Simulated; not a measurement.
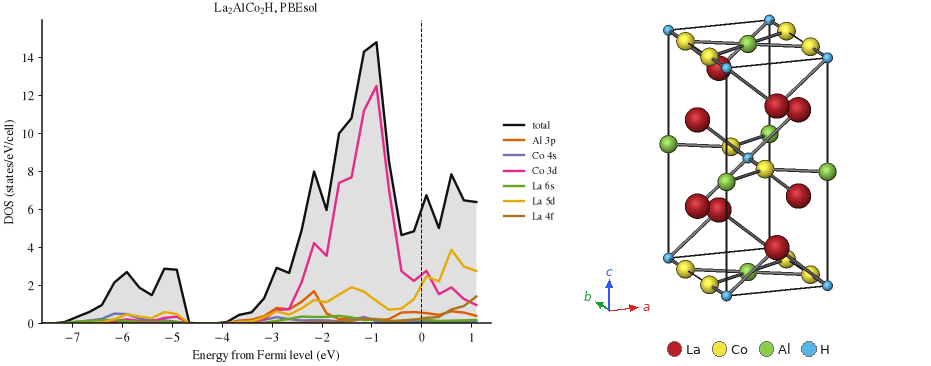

What does this figure show?

Density of states of La$_{2}$AlCo$_{2}$H, space group Immm, 6 atoms in the cell, a structure borrowed from another compound, beside the structure. Computed with an electronic-structure code: DFT with PBEsol, PAW plane waves, no spin polarisation, 7×9×7 k mesh, 420 eV cutoff, Fermi-Dirac smearing of 0.1 eV. Energies are counted from the Fermi level. The partial curves are projected on Löwdin-orthogonalised atomic shells.

It is a metal. The density of states at the Fermi level is about 5.8 per eV and cell (mean within 0.25 eV), or 0.97 per atom. By projected weight, the states within 0.3 eV of the Fermi level are Co 3d (45 %) and La 5d (35 %). Over the range shown, the centre of the Co 3d weight lies 1.1 eV below the Fermi level, and about 80 % of the shell is filled. The tallest peak in the window is at −0.9 eV; by projected weight it is Co 3d (85 %).

The run has no spin polarisation, so a magnetic state may lie lower. The structure was built from a prototype or by substitution, so it need not be a known phase. The cell is at −9 GPa in this functional.

The run behind this (6 atoms in its input) took 91 s of wall time on one thread (processor not recorded). The program was a development build.
